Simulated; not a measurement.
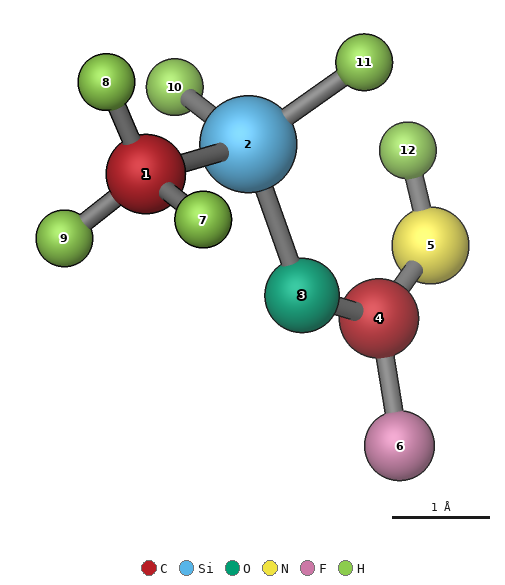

The input geometry (ball-and-stick view, seen at a tilt; atoms are numbered from 1 in the order of the input).

# C2H6FNOSi: nudged elastic band

C2H6FNOSi, SMILES C[SiH2]OC(=N)F, computed with RKS B3LYP-D4/cc-pVDZ.

One setting was made poor on purpose. It belongs to a series of runs on one base structure; here: band between the two ends. Figures and captions count atoms from 1; the log counts them from 0 in places.

The program's output
```
Engine: dft, x86_64-unknown-linux-gnu
Functional definition: B3LYP
  parameter a0 = 0.2
  parameter ax = 0.72
  parameter ac = 0.81
  exchange = (1 - a0 - ax)*slater_x + ax*b88_x + a0*exact_x
  correlation = (1 - ac)*vwn_rpa_c + ac*lyp_c
1258 factors; integrals over basis functions are off by at most 3.5e-4 eV
mean field evaluation 1: about -16294.2528 eV, gradient 7.3e1 eV
mean field evaluation 2: about -16282.5812 eV, gradient 1.0e2 eV
mean field evaluation 4: about -16304.7813 eV, gradient 6.3e0 eV
mean field evaluation 8: about -16304.9150 eV, gradient 5.0e-1 eV
mean field evaluation 16: about -16304.9155 eV, gradient 3.0e-5 eV
mean field -16304.91551785 eV, -599.1945934122 hartree, gradient 8.8e-6 eV, S^2 0.000000; 0 other end points of the search recorded, 0 dependent functions left out
the calculation of the forces begins
reference -16304.91577064 eV, -599.1946027023 hartree; 28, 28 occupied and 90, 90 virtual orbitals, 1258 factors
1258 factors; integrals over basis functions are off by at most 4.2e-4 eV
mean field evaluation 32: about -16304.9002 eV, gradient 7.6e-4 eV
mean field -16304.90024511 eV, -599.1940321495 hartree, gradient 2.6e-5 eV, S^2 0.000000; 0 other end points of the search recorded, 0 dependent functions left out
[... from here on the field's lines of each further geometry are left out, up to the last ...]
NEB iter   1: max|band force component| = 1.064e0 eV/Å  barrier→ = 0.2766 eV  barrier← = 0.2780 eV  Δτ_max = 0.2000 Å  (199 SCF iters)
NEB iter   2: max|band force component| = 7.309e-1 eV/Å  barrier→ = 0.0847 eV  barrier← = 0.0861 eV  Δτ_max = 0.1681 Å  (152 SCF iters)
NEB iter   3: max|band force component| = 1.278e0 eV/Å  barrier→ = 0.1124 eV  barrier← = 0.1137 eV  Δτ_max = 0.0754 Å  (150 SCF iters)
NEB iter   4: max|band force component| = 3.129e-1 eV/Å  barrier→ = 0.0399 eV  barrier← = 0.0413 eV  CI = image 3  Δτ_max = 0.0092 Å  (153 SCF iters)
the calculation of the forces begins
reference -16304.89663951 eV, -599.1938996461 hartree; 28, 28 occupied and 90, 90 virtual orbitals, 1258 factors
1258 factors; integrals over basis functions are off by at most 3.8e-4 eV
mean field evaluation 352: about -16304.8784 eV, gradient 3.3e-3 eV
mean field -16304.87838026 eV, -599.1932286310 hartree, gradient 2.6e-5 eV, S^2 0.000000; 1 other end points of the search recorded, 0 dependent functions left out
the calculation of the forces begins
reference -16304.87863458 eV, -599.1932379771 hartree; 28, 28 occupied and 90, 90 virtual orbitals, 1258 factors
NEB iter   5: max|band force component| = 1.520e-1 eV/Å  barrier→ = 0.0384 eV  barrier← = 0.0398 eV  CI = image 3  Δτ_max = 0.0000 Å  (278 SCF iters)
```

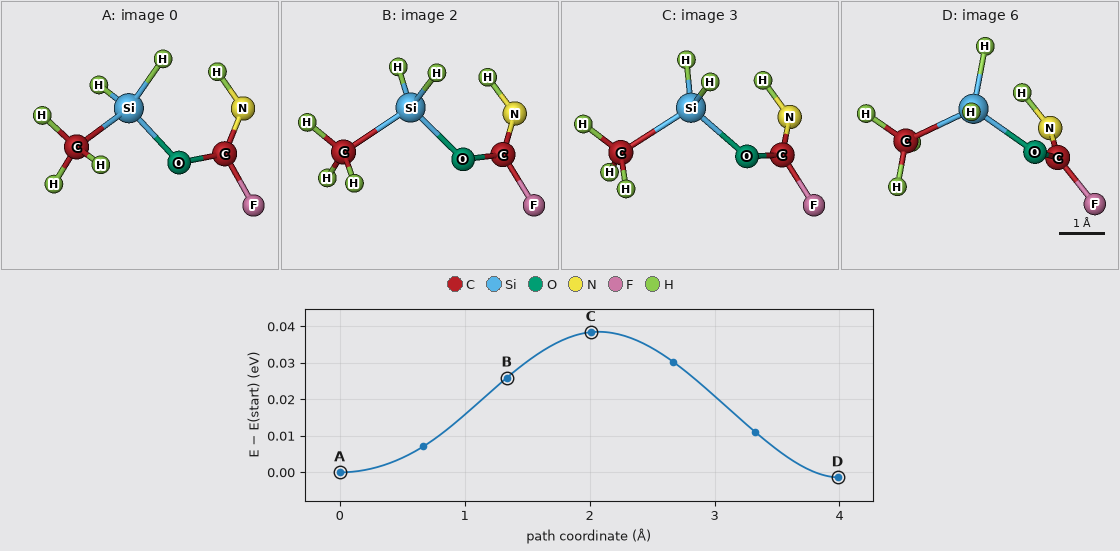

Images of the last band (counted from 0; ball-and-stick, seen at a tilt) above the energy along the path; the line is a cubic interpolation that uses the forces. The highest image is number 3, 0.038 eV above the start and 0.040 eV above the end (the climbing image); the end lies 0.001 eV below the start. The path is 3.99 Å long. The band converged in 5 iterations.

```
Total energy: -16305.26097787 eV, -599.2072888340 hartree
Atom 0 at    -0.558661    -1.639663     1.038104 Å, force     0.028789     0.032013     0.008341 eV/Å
Atom 1 at     0.293566    -0.754164    -0.372910 Å, force    -0.062192     0.060973    -0.002372 eV/Å
Atom 2 at    -0.601149     0.692814    -0.670837 Å, force    -0.010321    -0.095615     0.024361 eV/Å
Atom 3 at    -0.188626     1.966289    -0.626057 Å, force     0.152101     0.065586     0.009558 eV/Å
Atom 4 at     0.944956     2.498002    -0.485015 Å, force    -0.048652     0.020442     0.006662 eV/Å
Atom 5 at    -1.257113     2.753797    -0.771547 Å, force    -0.038491    -0.023795    -0.013966 eV/Å
Atom 6 at    -1.606859    -1.860472     0.783678 Å, force    -0.007060    -0.004575    -0.007699 eV/Å
Atom 7 at    -0.045086    -2.589048     1.263470 Å, force    -0.004780    -0.005769    -0.011257 eV/Å
Atom 8 at    -0.543532    -1.013701     1.944959 Å, force    -0.004812    -0.010244    -0.004118 eV/Å
Atom 9 at     1.700528    -0.379958    -0.034734 Å, force     0.014828    -0.002078     0.001408 eV/Å
Atom 10 at     0.257923    -1.524205    -1.648221 Å, force     0.001621    -0.004720    -0.000622 eV/Å
Atom 11 at     1.681053     1.795210    -0.386890 Å, force    -0.021031    -0.032216    -0.010298 eV/Å
Dipole moment:     0.130092    -0.884662     0.216781 e Å
this run last wrote the band of iteration 5 to [file]
```

The last band as extended XYZ (Å, eV, eV/Å)
```
12
Properties=species:S:1:pos:R:3:forces:R:3 image=0 energy=-16305.29915
C    -0.6609   -1.7151    1.0936   -0.0017  -0.0009   0.0013
Si    0.3749   -0.5869    0.0252    0.0006   0.0039  -0.0016
O    -0.5176    0.8901   -0.0584   -0.0060   0.0028   0.0028
C    -0.1269    1.9815   -0.7301    0.0112  -0.0060  -0.0045
N     0.8878    2.2372   -1.4331   -0.0014  -0.0055   0.0027
F    -1.0542    2.9271   -0.5639   -0.0025  -0.0012   0.0014
H    -1.6499   -1.8787    0.6375    0.0012   0.0011   0.0001
H    -0.1641   -2.6923    1.2094   -0.0003   0.0010  -0.0006
H    -0.8038   -1.2760    2.0934    0.0006  -0.0001  -0.0013
H     1.7135   -0.2828    0.6164    0.0008  -0.0009   0.0012
H     0.5535   -1.0976   -1.3680   -0.0004  -0.0007  -0.0005
H     1.5247    1.4384   -1.4881   -0.0020   0.0067  -0.0011
12
Properties=species:S:1:pos:R:3:forces:R:3 image=1 energy=-16305.29204
C    -0.6359   -1.7114    1.0904    0.0066   0.0142   0.0057
Si    0.3226   -0.6452   -0.1070   -0.0179   0.0230  -0.0003
O    -0.5861    0.8200   -0.2189   -0.0036  -0.0297   0.0398
C    -0.1408    1.9852   -0.7068    0.0564  -0.0014  -0.0247
N     0.9749    2.3536   -1.1629   -0.0148   0.0214   0.0006
F    -1.1420    2.8662   -0.6558   -0.0213   0.0058  -0.0086
H    -1.6521   -1.9050    0.7133   -0.0021  -0.0031  -0.0070
H    -0.1268   -2.6776    1.2383   -0.0012  -0.0050  -0.0074
H    -0.7149   -1.2056    2.0657   -0.0037  -0.0097  -0.0004
H     1.6898   -0.3003    0.3896    0.0091  -0.0045   0.0076
H     0.4231   -1.2347   -1.4757    0.0010   0.0080   0.0009
H     1.6652    1.5996   -1.1362   -0.0087  -0.0189  -0.0062
12
Properties=species:S:1:pos:R:3:forces:R:3 image=2 energy=-16305.27317
C    -0.6011   -1.6856    1.0742    0.0265   0.0274   0.0039
Si    0.2959   -0.7063   -0.2417   -0.0574   0.0479   0.0030
O    -0.6198    0.7460   -0.4347   -0.0170  -0.0734   0.0620
C    -0.1623    1.9815   -0.6755    0.1511   0.0319  -0.0411
N     0.9954    2.4498   -0.8451   -0.0421   0.0425   0.0101
F    -1.2079    2.8095   -0.7260   -0.0409  -0.0154  -0.0102
H    -1.6360   -1.9006    0.7664   -0.0058  -0.0068  -0.0107
H    -0.0851   -2.6408    1.2654   -0.0056  -0.0078  -0.0125
H    -0.6282   -1.1105    2.0136   -0.0080  -0.0142  -0.0002
H     1.6816   -0.3308    0.1738    0.0153  -0.0032   0.0082
H     0.3319   -1.3924   -1.5664    0.0034   0.0066   0.0017
H     1.7126    1.7253   -0.7700   -0.0196  -0.0355  -0.0143
12
Properties=species:S:1:pos:R:3:forces:R:3 image=3 energy=-16305.26072
C    -0.5587   -1.6397    1.0381    0.0288   0.0320   0.0083
Si    0.2936   -0.7542   -0.3729   -0.0622   0.0610  -0.0024
O    -0.6011    0.6928   -0.6708   -0.0103  -0.0956   0.0244
C    -0.1886    1.9663   -0.6261    0.1521   0.0656   0.0096
N     0.9450    2.4980   -0.4850   -0.0487   0.0204   0.0067
F    -1.2571    2.7538   -0.7715   -0.0385  -0.0238  -0.0140
H    -1.6069   -1.8605    0.7837   -0.0071  -0.0046  -0.0077
H    -0.0451   -2.5890    1.2635   -0.0048  -0.0058  -0.0113
H    -0.5435   -1.0137    1.9450   -0.0048  -0.0102  -0.0041
H     1.7005   -0.3800   -0.0347    0.0148  -0.0021   0.0014
H     0.2579   -1.5242   -1.6482    0.0016  -0.0047  -0.0006
H     1.6811    1.7952   -0.3869   -0.0210  -0.0322  -0.0103
12
Properties=species:S:1:pos:R:3:forces:R:3 image=4 energy=-16305.26880
C    -0.5073   -1.5745    0.9871    0.0219   0.0272   0.0064
Si    0.3074   -0.7767   -0.4980   -0.0485   0.0481   0.0048
O    -0.5501    0.6737   -0.8780    0.0053  -0.0823  -0.0290
C    -0.2206    1.9338   -0.5649    0.0955   0.0615   0.0598
N     0.8359    2.4607   -0.1247   -0.0313   0.0119   0.0000
F    -1.2782    2.7126   -0.8059   -0.0304  -0.0208  -0.0180
H    -1.5663   -1.7925    0.7776   -0.0034   0.0002  -0.0027
H     0.0003   -2.5209    1.2386   -0.0026  -0.0021  -0.0067
H    -0.4537   -0.9105    1.8649    0.0011  -0.0015  -0.0044
H     1.7352   -0.4246   -0.2308    0.0181  -0.0090  -0.0051
H     0.1965   -1.6039   -1.7303   -0.0055  -0.0053  -0.0028
H     1.5780    1.7678   -0.0016   -0.0202  -0.0279  -0.0023
12
Properties=species:S:1:pos:R:3:forces:R:3 image=5 energy=-16305.28810
C    -0.4486   -1.4917    0.9355    0.0100   0.0166   0.0016
Si    0.3320   -0.7838   -0.6126   -0.0204   0.0293   0.0017
O    -0.4776    0.6815   -1.0425    0.0090  -0.0518  -0.0342
C    -0.2546    1.8881   -0.5052    0.0366   0.0341   0.0547
N     0.6834    2.3523    0.1977   -0.0144   0.0074   0.0017
F    -1.2705    2.6882   -0.8364   -0.0139  -0.0113  -0.0125
H    -1.5184   -1.6961    0.7715   -0.0004   0.0047   0.0009
H     0.0472   -2.4369    1.2137    0.0002   0.0021  -0.0021
H    -0.3512   -0.7903    1.7797    0.0038   0.0046  -0.0029
H     1.7816   -0.4767   -0.4112    0.0086  -0.0090  -0.0061
H     0.1372   -1.6454   -1.8090   -0.0046  -0.0049  -0.0041
H     1.4164    1.6557    0.3529   -0.0147  -0.0218   0.0012
12
Properties=species:S:1:pos:R:3:forces:R:3 image=6 energy=-16305.30052
C    -0.3786   -1.4348    0.8400    0.0020   0.0019  -0.0025
Si    0.3734   -0.7565   -0.7362   -0.0022  -0.0079   0.0047
O    -0.3917    0.7425   -1.1344   -0.0053   0.0050  -0.0075
C    -0.2960    1.8535   -0.3928    0.0053  -0.0007  -0.0070
N     0.4812    2.1930    0.5411    0.0056  -0.0042   0.0076
F    -1.2398    2.7083   -0.7921    0.0062  -0.0083   0.0068
H    -1.4558   -1.6224    0.7067    0.0030   0.0005   0.0006
H     0.1091   -2.3832    1.1206   -0.0022   0.0006   0.0003
H    -0.2495   -0.7210    1.6692    0.0011   0.0000   0.0002
H     1.8404   -0.5089   -0.5834    0.0002   0.0029   0.0024
H     0.1013   -1.5972   -1.9321   -0.0020   0.0006  -0.0020
H     1.1829    1.4717    0.7273   -0.0118   0.0098  -0.0036
```

This output came from the following input.

Input file
```yaml
crystal:
  periodic: [false, false, false]
  atoms:
    - { symbol: C, position_ang: [-0.660915, -1.715074, 1.093599] }
    - { symbol: Si, position_ang: [0.374933, -0.586925, 0.025247] }
    - { symbol: O, position_ang: [-0.517618, 0.890104, -0.058433] }
    - { symbol: C, position_ang: [-0.126919, 1.981537, -0.730081] }
    - { symbol: "N", position_ang: [0.887797, 2.237207, -1.43308] }
    - { symbol: F, position_ang: [-1.054244, 2.927051, -0.563899] }
    - { symbol: H, position_ang: [-1.649863, -1.878719, 0.637517] }
    - { symbol: H, position_ang: [-0.164074, -2.692295, 1.209392] }
    - { symbol: H, position_ang: [-0.803795, -1.27601, 2.093415] }
    - { symbol: H, position_ang: [1.713484, -0.282787, 0.616412] }
    - { symbol: H, position_ang: [0.55354, -1.097631, -1.368011] }
    - { symbol: H, position_ang: [1.524674, 1.438443, -1.488078] }
basis:
  gaussian: { orbitals: cc-pVDZ }
hamiltonian:
  xc: b3lyp
  dispersion: d4
neb:
  order_check: false
  images: 5
  f_tol: 0.2
  max_iterations: 60
  initial_path: idpp
  final_atoms:
    - { symbol: C, position_ang: [-0.4475708, -1.27640581, 1.03770243] }
    - { symbol: Si, position_ang: [0.34020432, -0.8733875, -0.61366676] }
    - { symbol: O, position_ang: [-0.35277806, 0.58383761, -1.23597057] }
    - { symbol: C, position_ang: [-0.20763282, 1.78664474, -0.66518893] }
    - { symbol: "N", position_ang: [0.58163468, 2.22437752, 0.21622233] }
    - { symbol: F, position_ang: [-1.10926109, 2.61536562, -1.19540217] }
    - { symbol: H, position_ang: [-1.53196635, -1.43219311, 0.92274641] }
    - { symbol: H, position_ang: [-0.00561747, -2.19435268, 1.45977102] }
    - { symbol: H, position_ang: [-0.287864, -0.45473744, 1.75388859] }
    - { symbol: H, position_ang: [1.81669938, -0.67330993, -0.48438631] }
    - { symbol: H, position_ang: [0.03283455, -1.86803988, -1.67536121] }
    - { symbol: H, position_ang: [1.24831765, 1.50710187, 0.51364518] }
```

Launched with:
```bash
dft run input.yaml --threads 2 --pin off --max-ram 3072MiB --backend cpu --events-out ev --progress --plain --runs-dir out
```

Results in brief

```csv
quantity,value
outcome,converged
"highest image above the start",0.038 eV
"highest image above the end",0.040 eV
hardware,"2 threads of Intel Xeon (Sapphire Rapids), 16 GiB of memory available, shared host"
wall time,81 s (CPU time 2.6 min)
peak memory,0.3 GiB
```

A deliberately poor setting: loose force. Whether the highest image is a saddle point, and of what order, was not checked.
